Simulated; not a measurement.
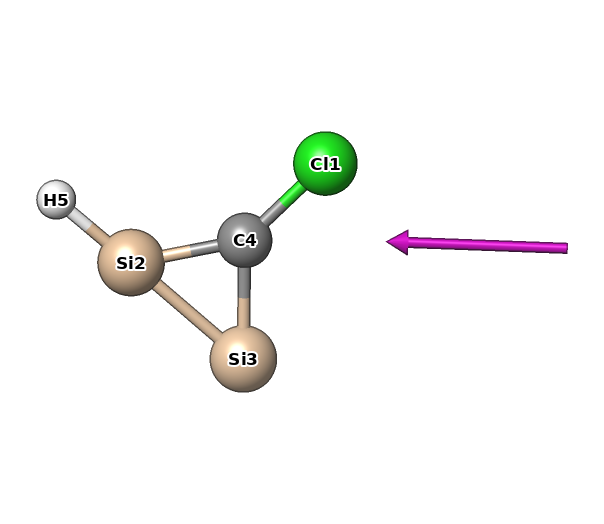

The arrow beside the molecule shows the direction of the dipole moment, from the negative to the positive end (its length means nothing). The computed structure is the end point of a PBE0-D4/def2-TZVP optimisation. No frequency run is at hand to confirm it as a minimum. Method: RKS PBE0-D4/def2-TZVP.

**Estimate the dipole moment.**

1.67 D; it points from the side of Cl1 to the side of H5 (the outermost atoms at the two ends).

Timing: the PBE0-D4/def2-TZVP run behind this (5 atoms in its input) took 23 s of wall time on 2 threads of Arm Neoverse V1. The host was shared, and the program was a development build.
